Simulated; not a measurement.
# Quasiparticle gap of PtS2/PtS2 (1T bilayer), part 2 of 2

How far does one-shot GW move the PBE gap of PtS2/PtS2 (1T bilayer)?

PBE, then G0W0 on it, plane waves, PAW. Known limits of the many-body steps: finite bands, screening cutoff and k mesh; no spin-orbit coupling in G0W0; no spin polarisation.

So far. Step 3 (Bands along the symmetry lines): Over mesh and path the gap is 1.340 eV, from k = (0.100, 0.100, 0.000) to k = (0.250, 0.000, 0.000). The least direct gap found is 1.493 eV, at k = (0.200, 0.000, 0.000). On the 6×6×1 mesh alone the same run gives 1.676 eV, so that mesh misses an edge of PBE: 1.676 − 1.340 = +0.336 eV.

### Step 4. G0W0 on the 6×6×1 mesh

G0W0 replaces the xc potential by a self-energy built once from the orbitals of the start. Levels are corrected in the window of bands that the input names, at points of the mesh.

This step: G0W0 on PBE, plane waves, PAW; PAW set soft_1.

input.yaml

```yaml
crystal:
  lattice:
    - [3.5417747364, 0.0, 0.0]
    - [-1.7708873682, 3.0672668962, 0.0]
    - [0.0, 0.0, 40.1]
  atoms:
    - { symbol: Pt, position: [0.0, 0.0, 0.4256054526] }
    - { symbol: S, position: [0.3333333333, 0.6666666667, 0.4564877211] }
    - { symbol: S, position: [0.6666666667, 0.3333333333, 0.3946375626] }
    - { symbol: Pt, position: [0.6666666667, 0.3333333333, 0.5743945474] }
    - { symbol: S, position: [0.0, 0.0, 0.6053624374] }
    - { symbol: S, position: [0.3333333333, 0.6666666667, 0.5435122789] }
  periodic: [true, true, false]
kpoints:
  mp_grid: { grid: [6, 6, 1] }
hamiltonian:
  xc: pbe
  pseudopotentials: { kind: paw, paw: { folder: soft_1 } }
scf:
  occupations: { method: fixed }
  convergence: { dr2_threshold: 1.0e-10 }
gw:
  n_empty_bands: 642
  ecut_chi: 75.0
  qp_bands: [v2, c2]
  qp_kpoints: band_edges
  screening: { model: contour_deformation }
```

Launch:

```sh
$ dft run input.yaml --threads 4 --pin off --max-ram 17510MiB --backend cpu --events-out ev --progress --plain --runs-dir out
```

Numbers of over 12 decimals in the logs are rounded to 6 here.

The log of the run:

```text
[...]
Crystal: 6 atoms, lattice volume = 435.629 Å³
Basis set: ecut = 420 eV, 8445 PW (Γ)
Bands: 36, of which v1, the nominal top of the filled ones, is band 30 counted from 1 (29 counted from 0)
Symmetry: 12 space group operations
[...]
k-points: 7 of 36
[...]
SCF iter   1: F=—  HF=-28662.486078 eV  |F-HF|=—  |Δ(HF+E_count)|=         —  Δρ=5.13e-2  dr2=1.40e1  ethr=3.10e-3  ⟨swp⟩=7.4  Hψ=1416  notcnv=0  defer=21
[...]
SCF iter  12: F=-28659.833967 eV  HF=-28659.833967 eV  |F-HF|=6.55e-11  |Δ(HF+E_count)|=  3.09e-10  Δρ=8.61e-8  dr2=4.95e-11  ethr=1.00e-12  ⟨swp⟩=24.1  Hψ=1854  notcnv=0
SCF 1 converged in 12 iterations: F = -28659.833967 eV  dr2 = 4.95e-11
[...]
G₀W₀ screening: q 1/7
[... further progress lines ...]
SCF converged after 12 iterations
Free energy (F): -28659.833967 eV
[...]
Internal energy: -28659.833967 eV  (E = F + TS)
E sigma→0 (E₀):  -28659.833967 eV
Fermi energy:    -6.038290 eV
[...]
--- Band table (eV; the first three rows and the last of 7) ---
  k-point 0: bands = [... 26 lower, -6.6283, -6.5803, -6.5803, -6.5316, -3.1539, -3.1539, -3.0694, -3.0694, ... 2 higher]
  k-point 1: bands = [... 26 lower, -6.5129, -6.4970, -6.4386, -6.0383, -4.3626, -4.1917, -3.4926, -3.4075, ... 2 higher]
  k-point 2: bands = [... 26 lower, -7.1937, -7.1580, -6.9473, -6.6044, -4.3133, -3.9474, -3.5401, -3.4416, ... 2 higher]
  k-point 6: bands = [... 26 lower, -7.2480, -7.0544, -7.0544, -6.8501, -4.2913, -4.1903, -4.1903, -4.0466, ... 2 higher]
--- G₀W₀: contour deformation, 7 samples at zero and on the imaginary axis and 1 off it, 36 q-points, 642 empty bands' worth ---
  eigenvalues of the whole cell's RPA ε∞ on this k-mesh (on a slab, of 1 + 4πα/V) = 1.2240, 4.5489, 4.5489; static W/v taken at q = 0 is 0.392771
  gw.qp_kpoints: band_edges: 6 of 7 stored k-points solved, in 1 pass; an edge of the gap read off the rows below is read off those points alone
    valence top: of the k-points left out ik 3 came nearest to being solved in a further pass, in band 30 (counted from 1, as in the quasiparticle table): it holds the edge there only if its correction is more favourable than any solved in that band by at least 1.543 eV; those differ by 0.040 eV
    conduction bottom: of the k-points left out ik 3 came nearest to being solved in a further pass, in band 31 (counted from 1, as in the quasiparticle table): it holds the edge there only if its correction is more favourable than any solved in that band by at least 0.788 eV; those differ by 0.085 eV
    ik  band        ε_KS         Σx   Σc(E_QP)       V_xc       Z   E_QP_lin       E_QP  E_QP is
     0    29     -6.5803   -18.3077     1.6712   -16.3929  0.7184    -6.8257    -6.8239  root
     0    30     -6.5316   -19.0183     2.0659   -16.6800  0.7092    -6.8065    -6.8040  root
     0    31     -3.1539   -16.8120    -3.2689   -20.7271  0.6985    -2.4852    -2.5076  root
     0    32     -3.1539   -16.8120    -3.2689   -20.7271  0.6985    -2.4852    -2.5076  root
     1    29     -6.4386   -22.3564     2.6560   -19.3961  0.7153    -6.7460    -6.7430  root
     1    30     -6.0383   -21.3592     2.2192   -18.8971  0.7192    -6.2828    -6.2812  root
     1    31     -4.3626   -16.1880    -2.7938   -19.5434  0.7329    -3.7918    -3.8010  root
     1    32     -4.1917   -16.3680    -2.9091   -19.8702  0.7289    -3.5873    -3.5986  root
     2    29     -6.9473   -22.4560     2.9295   -19.2061  0.7033    -7.2718    -7.2677  root
     2    30     -6.6044   -22.0293     2.6304   -19.1157  0.7111    -6.8904    -6.8877  root
     2    31     -4.3133   -16.8327    -2.9303   -20.3384  0.7296    -3.7279    -3.7379  root
     2    32     -3.9474   -16.9164    -3.0515   -20.5743  0.7191    -3.3274    -3.3409  root
     4    29     -6.4674   -21.3280     2.4485   -18.5794  0.7155    -6.7705    -6.7675  root
     4    30     -6.1546   -20.7827     2.1435   -18.3879  0.7190    -6.4076    -6.4058  root
     4    31     -4.3516   -15.7126    -2.9978   -19.2817  0.7305    -3.7705    -3.7804  root
     4    32     -4.2733   -15.5957    -3.0263   -19.2094  0.7280    -3.6749    -3.6859  root
     5    29     -6.8749   -23.5241     3.0242   -20.1920  0.7099    -7.1862    -7.1828  root
     5    30     -6.6933   -23.3683     2.8518   -20.2340  0.7135    -6.9785    -6.9758  root
     5    31     -4.2541   -16.0191    -2.9836   -19.5814  0.7268    -3.6648    -3.6755  root
     5    32     -4.1481   -16.0680    -3.0660   -19.7304  0.7234    -3.5398    -3.5518  root
     6    29     -7.0544   -25.6484     3.5609   -21.7728  0.7048    -7.3728    -7.3689  root
     6    30     -6.8501   -25.4455     3.3551   -21.8086  0.7105    -7.1346    -7.1318  root
     6    31     -4.2913   -16.5382    -3.1524   -20.3097  0.7248    -3.6598    -3.6722  root
     6    32     -4.1903   -16.1786    -3.2055   -19.9911  0.7236    -3.5709    -3.5832  root
```

Run time: 7.2 min. Hardware: 4 threads of Arm Neoverse V2, shared host; peak memory 4.9 GiB; 28 min of CPU time.

Numbers from this step:

```
bands summed                                    : 672
plane waves in the screening matrix             : 699
q-points in the mesh                            : 36
G0W0 gap over the corrected points              : 2.480 eV
k of the valence top                            : 0, 0.1667, 0
k of the conduction bottom                      : 0, 0.1667, 0
starting gap on the mesh                        : 1.676 eV
Z at the valence top                            : 0.7192
Z at the conduction bottom                      : 0.7329
least direct G0W0 gap over the corrected points : 2.480 eV
```

Over 6 of 7 irreducible mesh points the G0W0 gap is 2.480 eV, direct, at k = (0.000, 0.167, 0.000). The PBE gap of this run on the mesh is 1.676 eV. The two states that bound the G0W0 gap lie that far apart at the start, so the correction of the gap is 2.480 − 1.676 = +0.804 eV.

Labels follow the order of the start: v1 is the top filled band, c1 the lowest empty one; levels that stay degenerate share a row, the window can cut a multiplet, doubted levels are not marked in this list, bands outside the window were not corrected, and the list may be a part of the corrected levels. The levels before and after the correction (eV, zero at the valence-band top of each column):

```csv
,conduction bottom,valence top
Kohn-Sham,1.68,0.00
G0W0,2.48,0.00
```

```csv
,level,occupation,energy (eV)
Kohn-Sham,(0 0.167 0) v2,2,-0.400
Kohn-Sham,(0 0.167 0) v1,2,0.000
Kohn-Sham,(0 0.167 0) c1,0,1.676
Kohn-Sham,(0 0.167 0) c2,0,1.847
G0W0,(0 0.167 0) v2,2,-0.462
G0W0,(0 0.167 0) v1,2,0.000
G0W0,(0 0.167 0) c1,0,2.480
G0W0,(0 0.167 0) c2,0,2.683
```

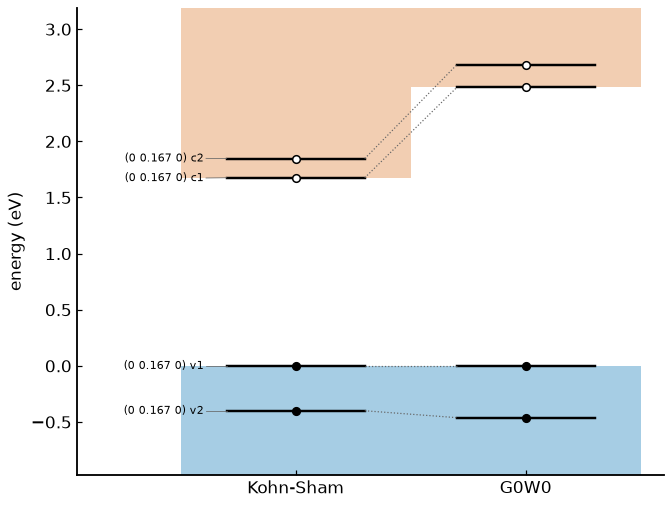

Levels before and after the correction. Shaded: valence and conduction bands. Filled marks are occupied levels, open marks empty ones.

The parts of the quasiparticle energy for the two states that bound the G0W0 gap, in eV on the run's own scale (QP = start + Σx + Σc − Vxc, with Σc at the quasiparticle energy):

```csv
edge,k,band,start,Σx,Σc,Vxc,Z,QP
valence top,"(0.000, 0.167, 0.000)",30,−6.038,−21.359,2.219,−18.897,0.719,−6.281
conduction bottom,"(0.000, 0.167, 0.000)",31,−4.363,−16.188,−2.794,−19.543,0.733,−3.801
```

### Step 5. Spin-orbit coupling

This run has two-component orbitals with spin-orbit coupling.

This step: DFT, PBE with spin-orbit coupling, plane waves, PAW; PAW set soft_1.

Changes to input.yaml since step 4:

```diff
@@ -15,13 +15,23 @@
   mp_grid: { grid: [6, 6, 1] }
+  band_path:
+    path:
+      - [0.0, 0.0, 0.0]
+      - [0.5, 0.0, 0.0]
+      - [0.3333333333, 0.3333333333, 0.0]
+      - [0.1, 0.1, 0.0]
+      - [0.25, 0.0, 0.0]
+      - [0.2, 0.0, 0.0]
+    npoints: 1
 hamiltonian:
   xc: pbe
-  pseudopotentials: { kind: paw, paw: { folder: soft_1 } }
+  pseudopotentials: { kind: paw_fr, paw: { folder: soft_1 } }
 scf:
   occupations: { method: fixed }
-  convergence: { dr2_threshold: 1.0e-10 }
-gw:
-  n_empty_bands: 642
-  ecut_chi: 75.0
-  qp_bands: [v2, c2]
-  qp_kpoints: band_edges
-  screening: { model: contour_deformation }
+  n_extra_bands: 12
+magnetization:
+  noncollinear: true
+  spin_orbit: true
+output:
+  eigenvalues: true
+  forces: true
+  stress: true
```

The log of the run:

```text
[...]
non-collinear run that drives no moment, with spin-orbit: no starting moment large enough to seed its density (crystal.atoms[].spin), no starting occupations that ask for one, no magnetisation constraint and no magnetic field, so the semilocal B_xc is pinned to zero
Crystal: 6 atoms, lattice volume = 435.629 Å³
Basis set: ecut = 420 eV, 8445 PW (Γ), exchange–correlation on 48×48×540 points (8 copies of the dense FFT grid, shifted against one another)
Bands: 72, of which v1, the nominal top of the filled ones, is band 60 counted from 1 (59 counted from 0)
Symmetry: 12 space group operations + 12 with time reversal
[...]
k-points: 7 of 36
Projection manifold: j_resolved (fully-relativistic pseudo-atomic orbitals)
[...]
SCF iter   1: F=—  HF=-28732.176872 eV  |F-HF|=—  |Δ(HF+E_count)|=         —  Δρ=5.27e-2  dr2=1.53e1  dr2_m=0.00e0 (ungated)  ethr=3.10e-3  |M|=0.00e0 ∫|m|=0.00e0 μB  |m|>n=0.0e0 m-floor=0.0e0 τ_xc=0.0e0  β_m=0.30  ⟨swp⟩=7.6  Hψ=1523  notcnv=0  defer=42
[...]
spin=Noncollinear: Resta preconditioning applied to the charge; magnetization (m_x, m_y, m_z) channels mix plain (no charge-response kernel on spin).
SCF iter   2: F=—  HF=-28729.298212 eV  |F-HF|=—  |Δ(HF+E_count)|=    2.88e0  Δρ=1.81e-2  dr2=5.08e-1  dr2_m=0.00e0 (ungated)  ethr=3.10e-3  |M|=0.00e0 ∫|m|=0.00e0 μB  |m|>n=0.0e0 m-floor=0.0e0 τ_xc=0.0e0  β_m=0.31  ⟨swp⟩=5.1  Hψ=819  notcnv=0  defer=40
[...]
SCF iter  12: F=-28729.238066 eV  HF=-28729.238066 eV  |F-HF|=9.82e-11  |Δ(HF+E_count)|=   1.89e-8  Δρ=5.78e-7  dr2=2.50e-9  dr2_m=0.00e0 (ungated)  ethr=1.67e-10  |M|=0.00e0 ∫|m|=0.00e0 μB  |m|>n=0.0e0 m-floor=0.0e0 τ_xc=0.0e0  ⟨swp⟩=3.9  Hψ=1026  notcnv=0
SCF 1 converged in 12 iterations: F = -28729.238066 eV  dr2 = 2.50e-9
[...]
SCF converged after 12 iterations
Magnetization: |M| = 0.0000 μB,  M = (+0.0000, +0.0000, +0.0000) μB
Absolute magnetization: 0.0000 μB (∫|m|)
  site 0: m = (+0.0000, +0.0000, +0.0000) μB, |m| = 0.0000 μB  (R = 0.99 Å)
  site 1: m = (+0.0000, +0.0000, +0.0000) μB, |m| = 0.0000 μB  (R = 0.99 Å)
  site 2: m = (+0.0000, +0.0000, +0.0000) μB, |m| = 0.0000 μB  (R = 0.99 Å)
  site 3: m = (+0.0000, +0.0000, +0.0000) μB, |m| = 0.0000 μB  (R = 0.99 Å)
  site 4: m = (+0.0000, +0.0000, +0.0000) μB, |m| = 0.0000 μB  (R = 0.99 Å)
  site 5: m = (+0.0000, +0.0000, +0.0000) μB, |m| = 0.0000 μB  (R = 0.99 Å)
Free energy (F): -28729.238066 eV
[...]
Internal energy: -28729.238066 eV  (E = F + TS)
E sigma→0 (E₀):  -28729.238066 eV
Fermi energy:    -6.019392 eV
[...]
--- Forces (eV/Å), atoms counted from 1 ---
  atom   1  Pt     0.00000000    -0.00000000    -0.06355378
  atom   2  S     -0.00000000    -0.00000000    -0.00302285
  atom   3  S      0.00000000     0.00000000    -0.09942389
  atom   4  Pt     0.00000000     0.00000000     0.06355378
  atom   5  S      0.00000000    -0.00000000     0.09942389
  atom   6  S      0.00000000     0.00000000     0.00302285
  max |Σ_I F_I| component: 2.73e-17 eV/Å
--- 2D stress c σ (N/m, compression-positive) ---
        2.927600       0.000000       0.000000
        0.000000       2.927600       0.000000
        0.000000       0.000000       0.000000
  P = ½ c Tr σ = 2.9276 N/m
--- Band table (eV; the first three rows and the last of 7) ---
  k-point 0: bands = [... 56 lower, -6.5166, -6.5166, -6.4945, -6.4945, -3.2761, -3.2761, -3.1951, -3.1951, ... 8 higher]
  k-point 1: bands = [... 56 lower, -6.3506, -6.3506, -6.0194, -6.0194, -4.3475, -4.3475, -4.1860, -4.1860, ... 8 higher]
  k-point 2: bands = [... 56 lower, -6.8132, -6.8132, -6.5420, -6.5420, -4.2858, -4.2858, -3.9387, -3.9387, ... 8 higher]
  k-point 6: bands = [... 56 lower, -6.9479, -6.9479, -6.8217, -6.8217, -4.2691, -4.2691, -4.2094, -4.2094, ... 8 higher]
```

Elapsed: 24 s, on 4 threads; peak memory 1.9 GiB.

Numbers from this step:

```yaml
gap: 1.362 eV
valence_top_at: k = (0.100, 0.100, 0.000)
conduction_bottom_at: k = (0.250, 0.000, 0.000)
least_direct_gap: 1.495 eV
cell_height: 40.1 Å
thickness_between_outer_atoms: 8.450 Å
ionisation_potential_top_face: 6.006 eV
electron_affinity_top_face: 4.644 eV
```

Over mesh and listed points the gap is 1.362 eV, from k = (0.100, 0.100, 0.000) to k = (0.250, 0.000, 0.000). The least direct gap found is 1.495 eV, at k = (0.200, 0.000, 0.000). On the 6×6×1 mesh alone the same run gives 1.672 eV, so that mesh misses an edge of PBE+SOC: 1.672 − 1.362 = +0.310 eV. PBE+SOC against PBE: 1.362 − 1.340 = +0.022 eV, with the same mesh, set of files (read in its fully relativistic form for the spin-orbit run) and cutoff, and both edges at the same k points. The spin-orbit run sees mesh and listed points alone, so its gap is an upper bound: the coupling can move an edge off these points, and the change over the zone, its sign included where it is small, is not known.

### Step 6. The runs together

Each gap is the least one over the points named; times are wall times on shared hosts, not benchmarks. A G0W0 time includes the run's own self-consistent start. Runs with listed points see these and the mesh alone, so an edge that moves elsewhere is missed. Rows marked * are further runs, not shown as steps, whose inputs differ from the G0W0 step on the same start in the columns given; solver thresholds can differ too.

```csv
level,mesh,"files, cutoff","bands summed, screening",points,gap (eV),valence top,conduction bottom,least direct gap (eV),time
PBE,6×6×1,"soft_1 PAW, 420 eV",-,mesh and path,1.340,"(0.100, 0.100, 0.000)","(0.250, 0.000, 0.000)",1.493,5.6 s
PBE+SOC,6×6×1,"soft_1 PAW, 420 eV",-,mesh and listed points,1.362,"(0.100, 0.100, 0.000)","(0.250, 0.000, 0.000)",1.495,24 s
G0W0@PBE*,6×6×1,"soft_1 PAW, 420 eV","289, 41 eV",6 of 7 irreducible mesh points,2.424,"(0.000, 0.167, 0.000)","(0.000, 0.167, 0.000)",2.424,71 s
G0W0@PBE,6×6×1,"soft_1 PAW, 420 eV","672, 75 eV",6 of 7 irreducible mesh points,2.480,"(0.000, 0.167, 0.000)","(0.000, 0.167, 0.000)",2.480,7.2 min
```

### Step 7. What came out

```
PBE gap over mesh and path                       : 1.340 eV, from k = (0.100, 0.100, 0.000) to k = (0.250, 0.000, 0.000)
G0W0@PBE gap over 6 of 7 irreducible mesh points : 2.480 eV, direct, at k = (0.000, 0.167, 0.000)
PBE+SOC gap over mesh and listed points          : 1.362 eV
GW settings                                      : 6×6×1 mesh, 642 empty bands, screening to 75 eV, PAW set soft_1 files
known limits                                     : finite bands, screening cutoff and k mesh; no spin-orbit coupling in G0W0; no spin polarisation
```

What this shows: Over 6 of 7 irreducible mesh points the G0W0 gap is 2.480 eV, direct, at k = (0.000, 0.167, 0.000). The PBE gap of this run on the mesh is 1.676 eV. The two states that bound the G0W0 gap lie that far apart at the start, so the correction of the gap is 2.480 − 1.676 = +0.804 eV. The valence state moves by −6.281 − (−6.038) = −0.243 eV and the conduction state by −3.801 − (−4.363) = +0.562 eV, on the run's own scale; with 289 bands the edge states move by +0.058 and +0.807 eV, so the split between the edges depends on the bands and cutoff. Over mesh and path, PBE puts the valence top at k = (0.100, 0.100, 0.000) and conduction bottom at k = (0.250, 0.000, 0.000), where no G0W0 correction was computed. The G0W0 gap over the whole zone is therefore not known from this run; at its settings it can only be equal to or under the 2.480 eV found, and no correction is carried over from another point. For the start itself the gap is 1.340 eV over mesh and path and 1.676 eV on the mesh of the G0W0 run. From 289 bands and 41 eV to 672 bands and 75 eV the gap moves by 2.480 − 2.424 = +0.056 eV; bands and screening cutoff rise together, so their parts are not told apart. Two runs can't test a law of convergence, so the limit is not known. PBE+SOC against PBE: 1.362 − 1.340 = +0.022 eV, with the same mesh, set of files (read in its fully relativistic form for the spin-orbit run) and cutoff, and both edges at the same k points. The spin-orbit run sees mesh and listed points alone, so its gap is an upper bound: the coupling can move an edge off these points, and the change over the zone, its sign included where it is small, is not known. What spin-orbit coupling does to the G0W0 levels was not computed, so no sum with the G0W0 gap is formed. The G0W0 runs are scalar-relativistic. The runs have no spin polarisation, and the cell holds Pt; whether a magnetic state lies lower is not shown here. Where d states form a band edge, one-shot GW is known to depend on its start; the orbital character of the edges was not analysed here. No pair of G0W0 runs that differ in the mesh alone is shown (6×6×1 is a supercell whose nearest images lie 21 Å apart), so the error from the mesh is not known here. G0W0 is shown with one set of atomic data (soft_1 PAW), so the error from the files is not known here.

[Paths, hosts, dates, memory and timing lines, banners, echoed tables and standing remarks are left out of the program output.]

[Logs are printed without paths, hosts, clocks, repeated set-up lines and the standing remarks that a program may print on its own settings, such as how far it seeks lower states.]

[Runs of the session that timed out or met a known fault of the program may be left out.]

[Cells called generated may have been cut or substituted from an entry of the Crystallography Open Database or the Materials Project.]

[Hosts, paths, dates, database ids (printed as entryN), source tags and the programs' standing remarks are cut or masked in the printed files.]
